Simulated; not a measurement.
# Run report: Yb3Si6C, geometry relaxation (part 1 of 2)

System: Yb3Si6C (slab, 10 atoms in the cell).
Method: DFT PBEsol, scalar-relativistic, plane waves, PAW, no spin polarisation.

The input holds or restrains some coordinates. It belongs to a series of runs on one base structure; here: C over the place (1/4, 3/4) of the surface cell, its height relaxed. Figures and captions count atoms from 1; the log counts them from 0 in places.

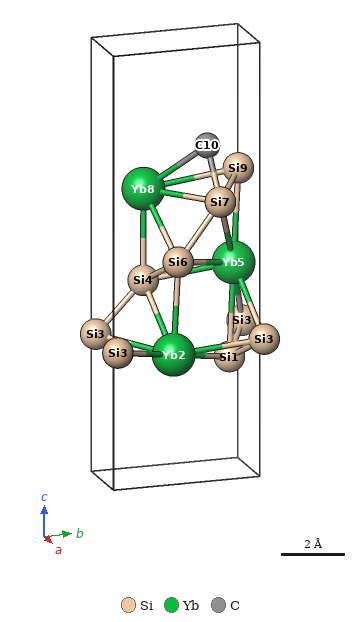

Fig. 1: The starting structure (ball-and-stick view of the cell of the calculation, with the vacuum cut short, seen slightly off an axis; atoms are numbered from 1 in the order of the input).

The input
```yaml
crystal:
  lattice:
    - [4.0029383292, 0.0, 0.0]
    - [-2.0014691646, 5.1530976334, 0.0]
    - [0.0, 0.0, 24.9848329924]
  atoms:
    - { symbol: Si, position: [0.4385693389, 0.8771386777, 0.3402063965] }
    - { symbol: Yb, position: [0.7262832066, 0.4525664132, 0.3573162996] }
    - { symbol: Si, position: [0.0139970743, 0.0279941487, 0.3744262027] }
    - { symbol: Si, position: [0.1648525454, 0.3297050908, 0.442865815] }
    - { symbol: Yb, position: [0.4516631135, 0.903439457, 0.4630169641] }
    - { symbol: Si, position: [0.7408204022, 0.4818931205, 0.4779577639] }
    - { symbol: Si, position: [0.8748090717, 0.7496508861, 0.5549777055] }
    - { symbol: Yb, position: [0.1655192425, 0.3306948472, 0.5623970412] }
    - { symbol: Si, position: [0.4669200393, 0.9338161063, 0.5860481315] }
    - { symbol: C, position: [0.7169200393, 1.6838161063, 0.6260724135] }
basis:
  ecutwfc: 420
kpoints:
  mp_grid: { grid: [8, 6, 1] }
hamiltonian:
  xc: pbesol
scf:
  occupations: { method: gaussian, width: 0.1 }
output:
  forces: true
  eigenvalues: true
  write_density: true
  write_potential: true
  elf: true
  volumetric_format: npy
relax:
  adjacent_minimum: "off"
  f_tol: 0.02
  max_steps: 25
  constraints: [{ sites: [0, 1, 2, 3, 4, 5, 6, 7, 8] }, { site: 9, fix: xy }]
efield:
  axis: 3
  dipole_correction: true
  ramp_width: 0.04
```

Run on 4 threads of Arm Neoverse V1, 24 GiB of memory available, shared host.

Launch command:
```bash
dft run input.yaml --threads 4 --pin off --max-ram 10240MiB --backend cpu --events-out ev --progress --plain --runs-dir out
```

The program's output
```
Engine: dft, aarch64-unknown-linux-gnu
Pseudopotentials: kind: paw
Pseudopotential: Si, paw, valence charge 4, recommended cutoff 420 eV (normal), Si.paw
Pseudopotential: Yb, paw, valence charge 24, recommended cutoff 420 eV (normal), Yb.paw
Pseudopotential: C, paw, valence charge 4, recommended cutoff 420 eV (normal), C.paw
Functional definition: PBEsol
  exchange = pbesol_x
  correlation = pbesol_c
Crystal: 10 atoms, lattice volume = 515.375 Å³
Basis set: ecut = 420 eV, 10093 PW (Γ), exchange–correlation on 54×80×360 points (8 copies of the dense FFT grid, shifted against one another)
Bands: 60, of which v1, the nominal top of the filled ones, is band 50 counted from 1 (49 counted from 0)
Symmetry: 1 space group operations
Space group: P1 (ITA 1), of the structure as read, at distance tolerance 8.0e-5 Å
k-points: 26 of 48 (time reversal used)
Non-local potential: Si, projectors of the file, l = 0: 2, l = 1: 2, l = 2: 2
Non-local potential: Yb, projectors of the file, l = 0: 3, l = 1: 2, l = 2: 2, l = 3: 3
Non-local potential: C, projectors of the file, l = 0: 2, l = 1: 2, l = 2: 1
PAW form: soft (Blöchl's): semilocal exchange-correlation on the pseudo side does not see the compensation charge
PAW frozen core: Si, regenerated for the run's functional, and the local potential with it (the file was generated under x = pbe(κ = 0.804, μ = 0.2195149727645171), c = pbe(β = 0.06672455060314922))
PAW frozen core: Yb, regenerated for the run's functional, and the local potential with it (the file was generated under x = pbe(κ = 0.804, μ = 0.2195149727645171), c = pbe(β = 0.06672455060314922))
PAW frozen core: C, regenerated for the run's functional, and the local potential with it (the file was generated under x = pbe(κ = 0.804, μ = 0.2195149727645171), c = pbe(β = 0.06672455060314922))
PAW one-centre angular grid: Si, 110 points (default); XC on 64 Gauss nodes
PAW one-centre angular grid: Yb, 590 points (default); XC on 64 Gauss nodes
PAW one-centre angular grid: C, 110 points (default); XC on 64 Gauss nodes
Initial density: superposition of atomic densities (neutral atoms: chi_scale 0, normalization atom), corrected by the library's trained network
Initial wavefunctions: pseudopotential atomic-orbital guess
Functional: x = pbesol(κ = 0.804, μ = 0.12345679012345678), c = pbesol(β = 0.046)
SCF iter   1: F=—  HF=-45004.560327 eV  |F-HF|=—  |Δ(HF+E_count)|=         —  Δρ=1.09e-2  dr2=1.26e0  ethr=1.77e-3  p=-0.204 e·Å  D=-7.15e-2 V/Å  ΔV_dip=1.79 eV  dr2_dipole=2.00e-3  V_vac-E_F(+/−)=5.89/4.10 eV  ⟨swp⟩=9.2  Hψ=8237  notcnv=0
efield: sawtooth ramp at fractional position 0.9631 (placed from the atoms, in the widest stretch of the axis that holds none; the zero of the levels goes with the place), width 0.0400; the density the first Hamiltonian is built on has a dipole p = -0.204 e·Å; the dipole correction subtracts the counter field D = -7.15e-2 V/Å, which shifts the + side's vacuum level by +1.79 eV against the − side's; the planar-averaged density in the ramp window peaks in size at 1.4e-6 e/Å³
preconditioner: auto → LDOS  [insulator: Δε(μ)=0.105 eV  Ē_g=8.616 eV  σ=0.100 eV  W_gap=0.54  n_scr=78 (ndim 8)  ℏωp=15.9 eV  f_vac=0.600  D(μ)=2.00/eV (n_scr^D=6)  ε∞_Penn≈4.4  β→1.0]
SCF iter   2: F=—  HF=-45005.518759 eV  |F-HF|=—  |Δ(HF+E_count)|=   9.58e-1  Δρ=7.51e-2  dr2=3.95e1  ethr=1.26e-3  p=-0.251 e·Å  D=-8.82e-2 V/Å  ΔV_dip=2.20 eV  dr2_dipole=2.16e0  V_vac-E_F(+/−)=5.24/3.04 eV  ⟨swp⟩=4.5  Hψ=3381  notcnv=0  defer=91  recentre
SCF iter   3: F=—  HF=-45004.516419 eV  |F-HF|=—  |Δ(HF+E_count)|=    1.00e0  Δρ=9.28e-3  dr2=7.58e-1  ethr=1.26e-3  p=-0.209 e·Å  D=-7.35e-2 V/Å  ΔV_dip=1.84 eV  dr2_dipole=3.07e-3  V_vac-E_F(+/−)=5.90/4.07 eV  ⟨swp⟩=4.5  Hψ=3266  notcnv=0  defer=15
SCF iter   4: F=—  HF=-45004.463796 eV  |F-HF|=—  |Δ(HF+E_count)|=   5.26e-2  Δρ=4.16e-3  dr2=1.57e-1  ethr=7.58e-4  p=-0.218 e·Å  D=-7.66e-2 V/Å  ΔV_dip=1.91 eV  dr2_dipole=3.97e-3  V_vac-E_F(+/−)=5.88/3.97 eV  ⟨swp⟩=2.0  Hψ=1928  notcnv=0  defer=68
SCF iter   5: F=—  HF=-45004.455185 eV  |F-HF|=—  |Δ(HF+E_count)|=   8.61e-3  Δρ=2.66e-3  dr2=3.89e-2  ethr=1.57e-4  p=-0.224 e·Å  D=-7.87e-2 V/Å  ΔV_dip=1.97 eV  dr2_dipole=9.12e-4  V_vac-E_F(+/−)=5.91/3.94 eV  ⟨swp⟩=1.7  Hψ=1549  notcnv=0  defer=68
SCF iter   6: F=—  HF=-45004.453197 eV  |F-HF|=—  |Δ(HF+E_count)|=   1.99e-3  Δρ=1.64e-3  dr2=1.90e-2  ethr=3.89e-5  p=-0.226 e·Å  D=-7.95e-2 V/Å  ΔV_dip=1.99 eV  dr2_dipole=1.78e-3  V_vac-E_F(+/−)=5.93/3.94 eV  ⟨swp⟩=2.0  Hψ=2285  notcnv=0  defer=68
SCF iter   7: F=—  HF=-45004.452656 eV  |F-HF|=—  |Δ(HF+E_count)|=   5.41e-4  Δρ=6.85e-4  dr2=3.09e-3  ethr=1.90e-5  p=-0.228 e·Å  D=-8.01e-2 V/Å  ΔV_dip=2.00 eV  dr2_dipole=8.35e-5  V_vac-E_F(+/−)=5.94/3.94 eV  ⟨swp⟩=1.2  Hψ=1532  notcnv=0  defer=68
SCF iter   8: F=—  HF=-45004.452406 eV  |F-HF|=—  |Δ(HF+E_count)|=   2.50e-4  Δρ=4.63e-4  dr2=1.78e-3  ethr=3.09e-6  p=-0.229 e·Å  D=-8.03e-2 V/Å  ΔV_dip=2.01 eV  dr2_dipole=1.52e-4  V_vac-E_F(+/−)=5.94/3.94 eV  ⟨swp⟩=1.5  Hψ=1788  notcnv=0  defer=77
SCF iter   9: F=—  HF=-45004.452369 eV  |F-HF|=—  |Δ(HF+E_count)|=   3.67e-5  Δρ=2.74e-4  dr2=5.89e-4  ethr=1.78e-6  p=-0.229 e·Å  D=-8.05e-2 V/Å  ΔV_dip=2.01 eV  dr2_dipole=6.86e-5  V_vac-E_F(+/−)=5.94/3.93 eV  ⟨swp⟩=1.2  Hψ=1496  notcnv=0  defer=77
SCF iter  10: F=—  HF=-45004.452348 eV  |F-HF|=—  |Δ(HF+E_count)|=   2.07e-5  Δρ=1.05e-4  dr2=9.25e-5  ethr=5.89e-7  p=-0.229 e·Å  D=-8.05e-2 V/Å  ΔV_dip=2.01 eV  dr2_dipole=9.98e-6  V_vac-E_F(+/−)=5.94/3.93 eV  ⟨swp⟩=1.3  Hψ=1511  notcnv=0  defer=77
SCF iter  11: F=-45004.452347 eV  HF=-45004.452350 eV  |F-HF|=2.84e-6  |Δ(HF+E_count)|=   1.45e-6  Δρ=2.25e-5  dr2=6.29e-6  ethr=1.00e-8  p=-0.229 e·Å  D=-8.05e-2 V/Å  ΔV_dip=2.01 eV  dr2_dipole=5.73e-7  V_vac-E_F(+/−)=5.94/3.93 eV  ⟨swp⟩=24.7  Hψ=20362  notcnv=0
SCF 1 converged in 11 iterations: F = -45004.452347 eV  dr2 = 6.29e-6
  greatest PAW one-centre occupation: 0.997 electrons in one spin orbital (limit 2), on the Yb atom at site 4 (counted from 0), in its partial waves of l = 0
relax step   1: F+E_penalty+E_count = -45004.45234681 eV  Δ(F+E_penalty+E_count) = +0.000e0 eV  max|allowed force component| = 1.587e0 eV/Å  Δτ_max = 0.0000 Å  (11 SCF iters, dr2 threshold 1.00e-5 eV, accepted)
Initial density: handed on by an earlier stage of this run
Initial wavefunctions: those handed on with the density
iter 1 solved again at ethr=1.13e-4 eV; its pass at ethr=3.10e-3 eV (dr2=1.13e-1 eV) is discarded
SCF iter   1: F=—  HF=-45004.525534 eV  |F-HF|=—  |Δ(HF+E_count)|=         —  Δρ=2.83e-3  dr2=1.15e-1  ethr=1.13e-4  p=-0.229 e·Å  D=-8.05e-2 V/Å  ΔV_dip=2.01 eV  dr2_dipole=1.76e-2  V_vac-E_F(+/−)=5.96/3.95 eV  ⟨swp⟩=1.0  Hψ=3949  notcnv=0  defer=77
efield: sawtooth ramp at fractional position 0.9631 (handed on by an earlier solve), width 0.0400; the density the first Hamiltonian is built on has a dipole p = -0.229 e·Å; the dipole correction subtracts the counter field D = -8.05e-2 V/Å, which shifts the + side's vacuum level by +2.01 eV against the − side's; the planar-averaged density in the ramp window peaks in size at 1.7e-7 e/Å³
preconditioner: auto → LDOS  [metal: Δε(μ)=0.076 eV  Ē_g=8.520 eV  σ=0.100 eV  W_gap=0.41  n_scr=78 (ndim 8)  ℏωp=15.9 eV  f_vac=0.602  D(μ)=3.02/eV (n_scr^D=8)  β→1.0]
SCF iter   2: F=—  HF=-45004.521737 eV  |F-HF|=—  |Δ(HF+E_count)|=   3.80e-3  Δρ=2.27e-3  dr2=9.55e-2  ethr=1.13e-4  p=-0.232 e·Å  D=-8.14e-2 V/Å  ΔV_dip=2.03 eV  dr2_dipole=1.89e-2  V_vac-E_F(+/−)=5.95/3.91 eV  ⟨swp⟩=2.0  Hψ=2610  notcnv=0  defer=77
SCF iter   3: F=—  HF=-45004.516085 eV  |F-HF|=—  |Δ(HF+E_count)|=   5.65e-3  Δρ=2.11e-3  dr2=2.21e-2  ethr=9.55e-5  p=-0.226 e·Å  D=-7.95e-2 V/Å  ΔV_dip=1.99 eV  dr2_dipole=8.62e-4  V_vac-E_F(+/−)=5.94/3.95 eV  ⟨swp⟩=2.1  Hψ=2374  notcnv=0  defer=77
SCF iter   4: F=—  HF=-45004.513914 eV  |F-HF|=—  |Δ(HF+E_count)|=   2.17e-3  Δρ=3.55e-4  dr2=7.65e-4  ethr=2.21e-5  p=-0.228 e·Å  D=-7.99e-2 V/Å  ΔV_dip=2.00 eV  dr2_dipole=1.69e-5  V_vac-E_F(+/−)=5.93/3.93 eV  ⟨swp⟩=2.2  Hψ=2003  notcnv=0  defer=77
SCF iter   5: F=—  HF=-45004.513878 eV  |F-HF|=—  |Δ(HF+E_count)|=   3.57e-5  Δρ=1.57e-4  dr2=1.24e-4  ethr=7.65e-7  p=-0.227 e·Å  D=-7.98e-2 V/Å  ΔV_dip=1.99 eV  dr2_dipole=2.53e-6  V_vac-E_F(+/−)=5.93/3.93 eV  ⟨swp⟩=2.1  Hψ=2543  notcnv=0  defer=77
SCF iter   6: F=-45004.513838 eV  HF=-45004.513887 eV  |F-HF|=4.90e-5  |Δ(HF+E_count)|=   8.95e-6  Δρ=8.08e-5  dr2=4.65e-5  ethr=1.00e-7  p=-0.227 e·Å  D=-7.98e-2 V/Å  ΔV_dip=1.99 eV  dr2_dipole=2.74e-6  V_vac-E_F(+/−)=5.93/3.93 eV  ⟨swp⟩=22.8  Hψ=20545  notcnv=0
SCF 2 converged in 6 iterations: F = -45004.513838 eV  dr2 = 4.65e-5
relax step   2: F+E_penalty+E_count = -45004.51383790 eV  Δ(F+E_penalty+E_count) = -6.149e-2 eV  max|allowed force component| = 8.881e-1 eV/Å  Δτ_max = 0.0492 Å  (6 SCF iters, dr2 threshold 1.00e-4 eV, accepted)
SCF iter   1: F=—  HF=-45004.552931 eV  |F-HF|=—  |Δ(HF+E_count)|=         —  Δρ=3.38e-3  dr2=1.53e-1  ethr=1.58e-3  p=-0.227 e·Å  D=-7.98e-2 V/Å  ΔV_dip=1.99 eV  dr2_dipole=2.06e-2  V_vac-E_F(+/−)=5.95/3.95 eV  ⟨swp⟩=2.0  Hψ=2447  notcnv=0  defer=77
efield: sawtooth ramp at fractional position 0.9631 (handed on by an earlier solve), width 0.0400; the density the first Hamiltonian is built on has a dipole p = -0.227 e·Å; the dipole correction subtracts the counter field D = -7.98e-2 V/Å, which shifts the + side's vacuum level by +1.99 eV against the − side's; the planar-averaged density in the ramp window peaks in size at 1.8e-7 e/Å³
preconditioner: auto → LDOS  [metal: Δε(μ)=0.075 eV  Ē_g=8.533 eV  σ=0.100 eV  W_gap=0.40  n_scr=78 (ndim 8)  ℏωp=15.9 eV  f_vac=0.603  D(μ)=3.03/eV (n_scr^D=8)  β→1.0]
SCF iter   2: F=—  HF=-45004.547718 eV  |F-HF|=—  |Δ(HF+E_count)|=   5.21e-3  Δρ=2.68e-3  dr2=1.20e-1  ethr=1.53e-4  p=-0.226 e·Å  D=-7.94e-2 V/Å  ΔV_dip=1.98 eV  dr2_dipole=2.08e-2  V_vac-E_F(+/−)=5.90/3.92 eV  ⟨swp⟩=2.0  Hψ=2930  notcnv=0  defer=80
SCF iter   3: F=—  HF=-45004.539679 eV  |F-HF|=—  |Δ(HF+E_count)|=   8.04e-3  Δρ=2.42e-3  dr2=3.00e-2  ethr=1.20e-4  p=-0.223 e·Å  D=-7.82e-2 V/Å  ΔV_dip=1.95 eV  dr2_dipole=1.32e-3  V_vac-E_F(+/−)=5.91/3.95 eV  ⟨swp⟩=2.0  Hψ=2455  notcnv=0  defer=80
SCF iter   4: F=—  HF=-45004.536738 eV  |F-HF|=—  |Δ(HF+E_count)|=   2.94e-3  Δρ=3.95e-4  dr2=9.50e-4  ethr=3.00e-5  p=-0.224 e·Å  D=-7.86e-2 V/Å  ΔV_dip=1.96 eV  dr2_dipole=3.67e-5  V_vac-E_F(+/−)=5.90/3.94 eV  ⟨swp⟩=2.0  Hψ=2009  notcnv=0  defer=77
SCF iter   5: F=—  HF=-45004.536717 eV  |F-HF|=—  |Δ(HF+E_count)|=   2.14e-5  Δρ=2.22e-4  dr2=2.54e-4  ethr=9.50e-7  p=-0.224 e·Å  D=-7.86e-2 V/Å  ΔV_dip=1.96 eV  dr2_dipole=4.49e-6  V_vac-E_F(+/−)=5.90/3.94 eV  ⟨swp⟩=2.1  Hψ=2575  notcnv=0  defer=77
SCF iter   6: F=-45004.536686 eV  HF=-45004.536719 eV  |F-HF|=3.32e-5  |Δ(HF+E_count)|=   2.54e-6  Δρ=7.72e-5  dr2=3.76e-5  ethr=4.93e-8  p=-0.224 e·Å  D=-7.85e-2 V/Å  ΔV_dip=1.96 eV  dr2_dipole=1.40e-6  V_vac-E_F(+/−)=5.90/3.94 eV  ⟨swp⟩=23.2  Hψ=21280  notcnv=0
SCF 3 converged in 6 iterations: F = -45004.536686 eV  dr2 = 3.76e-5
  Residual-converged pass: ⟨swp⟩=1.1  Hψ=1689  notcnv=0  max |occ|·‖R‖ = 7.1e-9 eV (tolerance 1.0e-8 eV)  dr2=3.76e-5  dr2_onsite=1.46e-5  max |Δocc| = 2.4e-11
relax step   3: F+E_penalty+E_count = -45004.53668601 eV  Δ(F+E_penalty+E_count) = -2.285e-2 eV  max|allowed force component| = 1.439e-1 eV/Å  Δτ_max = 0.0578 Å  (6 SCF iters, dr2 threshold 4.93e-5 eV, accepted)
SCF iter   1: F=—  HF=-45004.537631 eV  |F-HF|=—  |Δ(HF+E_count)|=         —  Δρ=4.46e-4  dr2=2.60e-3  ethr=2.50e-5  p=-0.224 e·Å  D=-7.85e-2 V/Å  ΔV_dip=1.96 eV  dr2_dipole=3.00e-4  V_vac-E_F(+/−)=5.90/3.93 eV  ⟨swp⟩=1.4  Hψ=2025  notcnv=0
efield: sawtooth ramp at fractional position 0.9631 (handed on by an earlier solve), width 0.0400; the density the first Hamiltonian is built on has a dipole p = -0.224 e·Å; the dipole correction subtracts the counter field D = -7.85e-2 V/Å, which shifts the + side's vacuum level by +1.96 eV against the − side's; the planar-averaged density in the ramp window peaks in size at 1.8e-7 e/Å³
preconditioner: auto → LDOS  [metal: Δε(μ)=0.096 eV  Ē_g=8.536 eV  σ=0.100 eV  W_gap=0.49  n_scr=78 (ndim 8)  ℏωp=15.9 eV  f_vac=0.603  D(μ)=2.96/eV (n_scr^D=8)  β→1.0]
SCF iter   2: F=—  HF=-45004.537595 eV  |F-HF|=—  |Δ(HF+E_count)|=   3.64e-5  Δρ=4.30e-4  dr2=2.26e-3  ethr=2.60e-6  p=-0.224 e·Å  D=-7.85e-2 V/Å  ΔV_dip=1.96 eV  dr2_dipole=1.73e-4  V_vac-E_F(+/−)=5.90/3.94 eV  ⟨swp⟩=2.0  Hψ=2637  notcnv=0
SCF iter   3: F=—  HF=-45004.537418 eV  |F-HF|=—  |Δ(HF+E_count)|=   1.76e-4  Δρ=3.48e-4  dr2=6.23e-4  ethr=2.26e-6  p=-0.224 e·Å  D=-7.87e-2 V/Å  ΔV_dip=1.97 eV  dr2_dipole=7.24e-6  V_vac-E_F(+/−)=5.90/3.94 eV  ⟨swp⟩=2.1  Hψ=2283  notcnv=0
SCF iter   4: F=—  HF=-45004.537237 eV  |F-HF|=—  |Δ(HF+E_count)|=   1.82e-4  Δρ=3.88e-5  dr2=6.98e-6  ethr=6.23e-7  p=-0.224 e·Å  D=-7.87e-2 V/Å  ΔV_dip=1.97 eV  dr2_dipole=3.95e-8  V_vac-E_F(+/−)=5.90/3.94 eV  ⟨swp⟩=1.9  Hψ=1756  notcnv=0
SCF iter   5: F=—  HF=-45004.537236 eV  |F-HF|=—  |Δ(HF+E_count)|=   7.59e-7  Δρ=2.81e-5  dr2=4.37e-6  ethr=1.29e-9  p=-0.224 e·Å  D=-7.87e-2 V/Å  ΔV_dip=1.97 eV  dr2_dipole=1.20e-8  V_vac-E_F(+/−)=5.90/3.94 eV  ⟨swp⟩=21.0  Hψ=20261  notcnv=0
SCF iter   6: F=-45004.537235 eV  HF=-45004.537236 eV  |F-HF|=1.06e-6  |Δ(HF+E_count)|=   1.31e-7  Δρ=1.20e-5  dr2=8.48e-7  ethr=1.29e-9  p=-0.224 e·Å  D=-7.87e-2 V/Å  ΔV_dip=1.97 eV  dr2_dipole=1.33e-10  V_vac-E_F(+/−)=5.90/3.94 eV  ⟨swp⟩=11.9  Hψ=15288  notcnv=0
SCF 4 converged in 6 iterations: F = -45004.537235 eV  dr2 = 8.48e-7
relax step   4: F+E_penalty+E_count = -45004.53723493 eV  Δ(F+E_penalty+E_count) = -5.489e-4 eV  max|allowed force component| = 4.738e-3 eV/Å  Δτ_max = 0.0074 Å  (6 SCF iters, dr2 threshold 1.29e-6 eV, accepted)
iter 1 solved again at ethr=8.49e-10 eV; its pass at ethr=3.10e-3 eV (dr2=8.49e-7 eV) is discarded
SCF iter   1: F=—  HF=-45004.537208 eV  |F-HF|=—  |Δ(HF+E_count)|=         —  Δρ=1.20e-5  dr2=8.47e-7  ethr=8.49e-10  p=-0.224 e·Å  D=-7.87e-2 V/Å  ΔV_dip=1.97 eV  dr2_dipole=3.01e-10  V_vac-E_F(+/−)=5.90/3.94 eV  ⟨swp⟩=1.0  Hψ=3796  notcnv=0
efield: sawtooth ramp at fractional position 0.9631 (handed on by an earlier solve), width 0.0400; the density the first Hamiltonian is built on has a dipole p = -0.224 e·Å; the dipole correction subtracts the counter field D = -7.87e-2 V/Å, which shifts the + side's vacuum level by +1.97 eV against the − side's; the planar-averaged density in the ramp window peaks in size at 2.5e-8 e/Å³
preconditioner: auto → LDOS  [metal: Δε(μ)=0.096 eV  Ē_g=8.536 eV  σ=0.100 eV  W_gap=0.49  n_scr=78 (ndim 8)  ℏωp=15.9 eV  f_vac=0.603  D(μ)=2.97/eV (n_scr^D=8)  β→1.0]
SCF iter   2: F=—  HF=-45004.537238 eV  |F-HF|=—  |Δ(HF+E_count)|=   3.03e-5  Δρ=7.30e-5  dr2=2.94e-5  ethr=8.47e-10  p=-0.224 e·Å  D=-7.87e-2 V/Å  ΔV_dip=1.97 eV  dr2_dipole=1.69e-7  V_vac-E_F(+/−)=5.90/3.94 eV  ⟨swp⟩=3.0  Hψ=3096  notcnv=0
SCF iter   3: F=—  HF=-45004.537236 eV  |F-HF|=—  |Δ(HF+E_count)|=   1.80e-6  Δρ=1.24e-5  dr2=1.09e-6  ethr=8.47e-10  p=-0.224 e·Å  D=-7.87e-2 V/Å  ΔV_dip=1.97 eV  dr2_dipole=3.01e-8  V_vac-E_F(+/−)=5.90/3.94 eV  ⟨swp⟩=2.7  Hψ=2763  notcnv=0
SCF iter   4: F=—  HF=-45004.537236 eV  |F-HF|=—  |Δ(HF+E_count)|=   8.70e-9  Δρ=1.03e-5  dr2=5.18e-7  ethr=8.47e-10  p=-0.224 e·Å  D=-7.87e-2 V/Å  ΔV_dip=1.97 eV  dr2_dipole=2.38e-10  V_vac-E_F(+/−)=5.90/3.94 eV  ⟨swp⟩=1.0  Hψ=1479  notcnv=0
SCF iter   5: F=-45004.537236 eV  HF=-45004.537236 eV  |F-HF|=5.98e-8  |Δ(HF+E_count)|=   3.65e-8  Δρ=2.98e-6  dr2=5.22e-8  ethr=1.00e-10  p=-0.224 e·Å  D=-7.87e-2 V/Å  ΔV_dip=1.97 eV  dr2_dipole=1.39e-9  V_vac-E_F(+/−)=5.90/3.94 eV  ⟨swp⟩=11.5  Hψ=14481  notcnv=0
SCF 5 converged in 5 iterations: F = -45004.537236 eV  dr2 = 5.22e-8
relax step   5: F+E_penalty+E_count = -45004.53723616 eV  Δ(F+E_penalty+E_count) = -1.227e-6 eV  max|allowed force component| = 4.710e-3 eV/Å  Δτ_max = 0.0000 Å  (5 SCF iters, accepted)
```

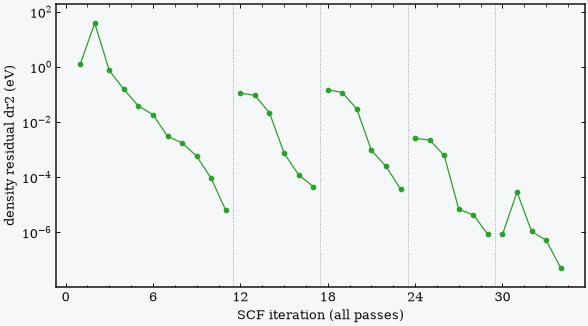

Fig. 2: Convergence of the self-consistent field: density residual dr2 against the SCF iteration. The dotted lines part the SCF passes of the relaxation: geometry steps, rejected trials and re-solves on a re-selected basis. The 5 passes take 5 to 11 iterations each, 34 in all.

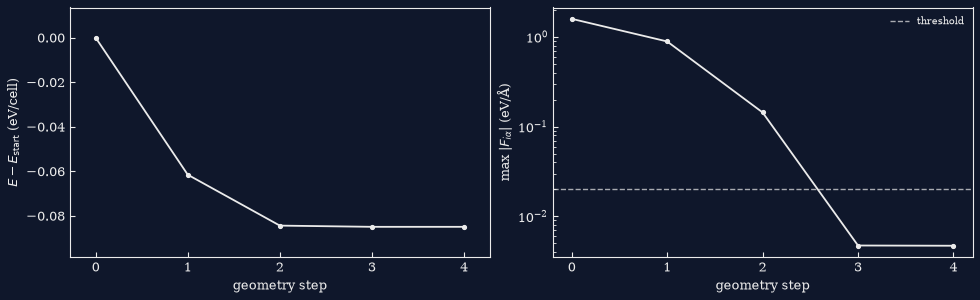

Fig. 3: Progress of the restrained relaxation, step by step (the first geometry is step 0 here and step 1 in the log).

Timing: the PBEsol relaxation behind this (10 atoms in its input) took 2.7 min of wall time on 4 threads of Arm Neoverse V1. The machine was shared with other jobs. The program was a development build.
